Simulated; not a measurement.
**Cu: single-point calculation**

Cu (3 atoms in the cell), computed with DFT, PBEsol, plane waves, PAW, no spin polarisation.

The structure was built on a prototype by a generator; it need not be a known phase. Figures and captions count atoms from 1; the log counts them from 0 in places.

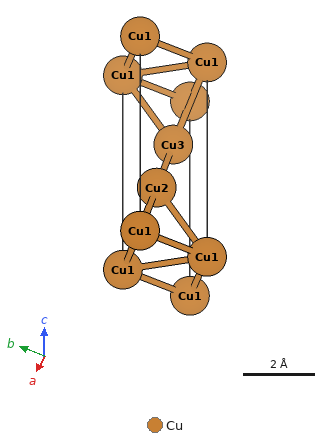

Fig. 1: The structure as given in the input (ball-and-stick view of the cell of the calculation, seen at an oblique angle; atoms are numbered from 1 in the order of the input).

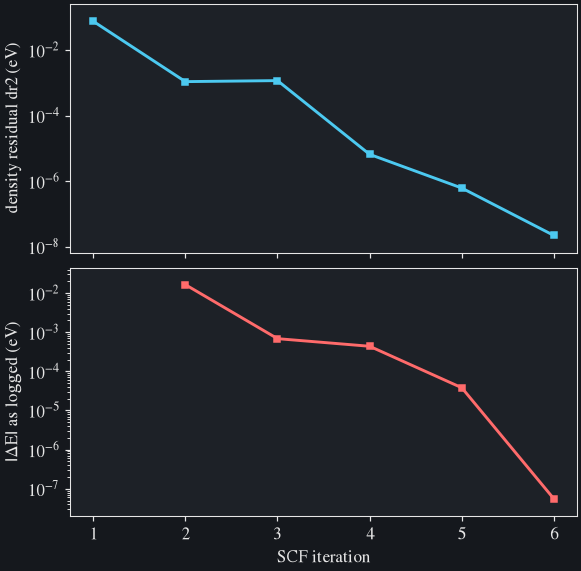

Fig. 2: Convergence of the self-consistent field: density residual dr2 and size of the energy change against the SCF iteration. The residual falls almost steadily, with no more than small rises.

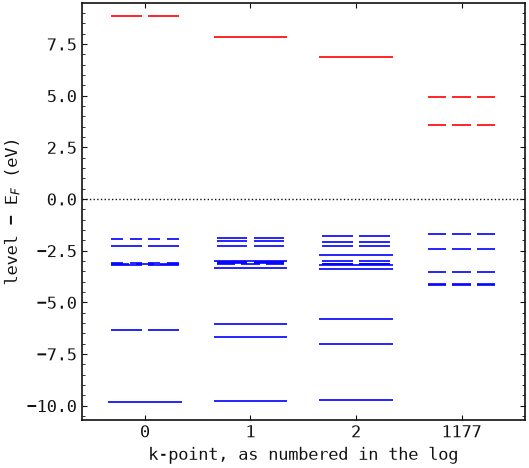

Fig. 3: Kohn–Sham levels near the Fermi level (dotted) at the few k-points that the log prints; levels within 0.02 eV of each other stand side by side. The system is metallic on the full mesh.

The input and output of the run follow.

The input
```yaml
crystal:
  lattice:
    - [2.5221041493, 0.0, 0.0]
    - [-1.2610520747, 2.1842062643, 0.0]
    - [0.0, 0.0, 6.1629787486]
  atoms:
    - { symbol: Cu, position: [0.0, 0.0, 0.0] }
    - { symbol: Cu, position: [0.3333333333, 0.6666666667, 0.3333333333] }
    - { symbol: Cu, position: [0.6666666667, 0.3333333333, 0.6666666667] }
basis:
  ecutwfc: 420
  ecutrho_ratio: 12
kpoints:
  mp_grid: { grid: [30, 30, 14] }
hamiltonian:
  xc: pbesol
scf:
  occupations: { method: gaussian, width: 0.1 }
output:
  forces: true
  eigenvalues: true
  stress: true
```

Launched with:
```bash
dft run input.yaml --threads 4 --pin off --max-ram 12288MiB --backend cpu --events-out ev --progress --plain --runs-dir out
```

Log
```
Engine: dft, x86_64-unknown-linux-gnu
Pseudopotentials: kind: paw
Pseudopotential: Cu, paw, valence charge 19, recommended cutoff 420 eV (normal), Cu.paw
Functional definition: PBEsol
  exchange = pbesol_x
  correlation = pbesol_c
Crystal: 3 atoms, lattice volume = 33.951 Å³
Basis set: ecut = 420 eV, 675 PW (Γ), exchange–correlation on 60×60×144 points (8 copies of the dense FFT grid, shifted against one another)
Bands: 35, of which v1, the nominal top of the filled ones, is band 29 counted from 1 (28 counted from 0)
Symmetry: 36 space group operations
Space group: R-3m (ITA 166), of the structure as read, at distance tolerance 3.2e-5 Å
k-points: 1178 of 12600
Non-local potential: Cu, projectors of the file, l = 0: 3, l = 1: 2, l = 2: 3, l = 3: 1
PAW form: soft (Blöchl's): semilocal exchange-correlation on the pseudo side does not see the compensation charge
PAW frozen core: Cu, regenerated for the run's functional, and the local potential with it (the file was generated under x = pbe(κ = 0.804, μ = 0.2195149727645171), c = pbe(β = 0.06672455060314922))
PAW one-centre angular grid: Cu, 590 points (default); XC on 64 Gauss nodes
Initial density: superposition of atomic densities (neutral atoms: chi_scale 0, normalization atom), corrected by the library's trained network
Initial wavefunctions: pseudopotential atomic-orbital guess
Functional: x = pbesol(κ = 0.804, μ = 0.12345679012345678), c = pbesol(β = 0.046)
SCF iter   1: F=—  HF=-19766.339218 eV  |F-HF|=—  |Δ(HF+E_count)|=         —  Δρ=2.07e-2  dr2=7.49e-2  ethr=1.77e-3  ⟨swp⟩=5.1  Hψ=134402  notcnv=0  defer=502
preconditioner: auto → Kerker (q_TF=auto, 2.974 Å⁻¹)  [metal: Δε(μ)=0.001 eV  Ē_g=11.556 eV  σ=0.100 eV  W_gap=0.01  n_scr=10 (ndim 8)  ℏωp=36.6 eV  f_vac=0.000  D(μ)=0.86/eV (n_scr^D=4)]
SCF iter   2: F=—  HF=-19766.322788 eV  |F-HF|=—  |Δ(HF+E_count)|=   1.64e-2  Δρ=2.22e-3  dr2=1.08e-3  ethr=1.31e-4  ⟨swp⟩=2.0  Hψ=72586  notcnv=0  defer=1944
SCF iter   3: F=—  HF=-19766.322104 eV  |F-HF|=—  |Δ(HF+E_count)|=   6.84e-4  Δρ=2.29e-3  dr2=1.16e-3  ethr=1.89e-6  ⟨swp⟩=2.5  Hψ=69893  notcnv=0  defer=1944
SCF iter   4: F=—  HF=-19766.321668 eV  |F-HF|=—  |Δ(HF+E_count)|=   4.37e-4  Δρ=2.36e-4  dr2=6.53e-6  ethr=1.89e-6  ⟨swp⟩=2.4  Hψ=54158  notcnv=0  defer=1944
SCF iter   5: F=—  HF=-19766.321706 eV  |F-HF|=—  |Δ(HF+E_count)|=   3.81e-5  Δρ=5.09e-5  dr2=6.13e-7  ethr=1.15e-8  ⟨swp⟩=2.0  Hψ=72947  notcnv=0  defer=1944
SCF iter   6: F=-19766.321706 eV  HF=-19766.321706 eV  |F-HF|=2.54e-9  |Δ(HF+E_count)|=   5.51e-8  Δρ=9.46e-6  dr2=2.19e-8  ethr=1.75e-10  ⟨swp⟩=7.3  Hψ=166134  notcnv=0
SCF 1 converged in 6 iterations: F = -19766.321706 eV  dr2 = 2.19e-8
  greatest PAW one-centre occupation: 1.000 electrons in one spin orbital (limit 2), on the Cu atom at site 2 (counted from 0), in its partial waves of l = 0
SCF converged after 6 iterations
Free energy (F): -19766.321706 eV
Harris-Foulkes:  -19766.321706 eV  (|F-HF|=2.54e-9)
Internal energy: -19766.317506 eV  (E = F + TS)
E sigma→0 (E₀):  -19766.319606 eV
Entropy (-TS):   -0.004200 eV (-1.400 meV/atom)
Fermi energy:    17.542083 eV
--- Per-component energies (eV) ---
  E_band       = -1037.018322
  E_kinetic    = 901.913394
  E_local      = -11911.476187  (includes V_loc(G=0)·N_el)
  E_nonlocal   = 1173.112426
  E_hartree    = 5246.138559
  E_xc         = -268.212688
  E_vxc        = -347.679536  (∫ρ·V_xc dr)
  E_paw        = -4877.336175  (= ΣΔE_a)
  E_vpaw       = -1345.179092  (= ΣTr[D̂ρ^β])
  E_aug_tail   = 0.000030  (compensation charges beyond the density's cutoff)
  E_ewald      = -10031.075471
  E_core_change = 0.618607  (= ΣΔE_core)
  E_smearing   = -0.004200  (= −TS)
  E_closure    = 0.000000  (closes the sum)
  Σ components = -19766.321706   (vs F -19766.321706, Δ=0.00e0)
--- Forces (eV/Å), atoms counted from 1 ---
  atom   1  Cu     0.00000000     0.00000000     0.00000000
  atom   2  Cu    -0.00000000     0.00000000     0.00000000
  atom   3  Cu     0.00000000    -0.00000000    -0.00000000
  max |Σ_I F_I| component: 1.55e-27 eV/Å
--- Stress (GPa, compression-positive) ---
       -0.250741       0.000000      -0.000000
       -0.000000      -0.250741       0.000000
        0.000000       0.000000       0.299347
  P = ⅓ Tr σ = -0.0674 GPa (-0.674 kbar)
--- Band table (eV; the first three rows and the last of 1178) ---
  k-point 0: bands = ["-94.8393", "-94.8264", "-94.8264", "-52.3880", "-52.3880", "-52.3052", "-52.3052", "-52.3052", "-52.3052", "-52.2907", "-52.2906", "-52.2906", "7.7417", "11.2202", "11.2202", "14.3416", "14.3416", "14.3776", "14.3776", "14.3917", "14.4710", "14.4710", "14.4710", "14.4710", "15.2837", "15.2837", "15.6034", "15.6034", "15.6034", "15.6034", "26.4175", "26.4175", "39.6227", "39.6227", "40.3014"]
  k-point 1: bands = ["-94.8392", "-94.8275", "-94.8253", "-52.3960", "-52.3793", "-52.3064", "-52.3064", "-52.3039", "-52.3039", "-52.2914", "-52.2907", "-52.2907", "7.7632", "10.8754", "11.5185", "14.2089", "14.3821", "14.3821", "14.3867", "14.4426", "14.4426", "14.4993", "14.4993", "14.5478", "15.2818", "15.2818", "15.5320", "15.5320", "15.6725", "15.6725", "25.3961", "27.4874", "39.4401", "39.8192", "40.2141"]
  k-point 2: bands = ["-94.8389", "-94.8287", "-94.8244", "-52.4030", "-52.3700", "-52.3075", "-52.3075", "-52.3025", "-52.3025", "-52.2936", "-52.2910", "-52.2910", "7.8275", "10.5038", "11.7559", "14.1351", "14.3720", "14.3952", "14.3952", "14.4158", "14.4158", "14.5251", "14.5251", "14.8332", "15.2764", "15.2764", "15.4618", "15.4618", "15.7363", "15.7363", "24.4329", "28.5987", "39.2767", "40.0232", "40.0648"]
  k-point 1177: bands = ["-94.8181", "-94.8181", "-94.8181", "-52.3914", "-52.3914", "-52.3914", "-52.3591", "-52.3591", "-52.3591", "-52.3286", "-52.3286", "-52.3286", "13.3890", "13.3890", "13.3890", "13.4212", "13.4212", "13.4212", "14.0325", "14.0325", "14.0325", "15.1270", "15.1270", "15.1270", "15.8618", "15.8618", "15.8618", "21.1183", "21.1183", "21.1183", "22.4598", "22.4598", "22.4598", "29.5210", "29.5210"]
```

Key numbers

```csv
quantity,value
outcome,converged
space group (tolerance 0.01 Å),Fm-3m (225)
electrons treated,57
free energy,−19766.3217 eV
Fermi energy,17.542 eV
gap on the k-point mesh,none (metallic)
pressure,−0.07 GPa
largest force (length of the vector),under 0.001 eV/Å
hardware,"4 threads of Intel Xeon @ 2.50GHz (Skylake/Cascade Lake), 192 GiB of memory available, shared host"
wall time,18 s (CPU time 67 s)
peak memory,1.3 GiB
```

Notes

Settings chosen away from the usual ones: basis.ecutrho_ratio set to 12.
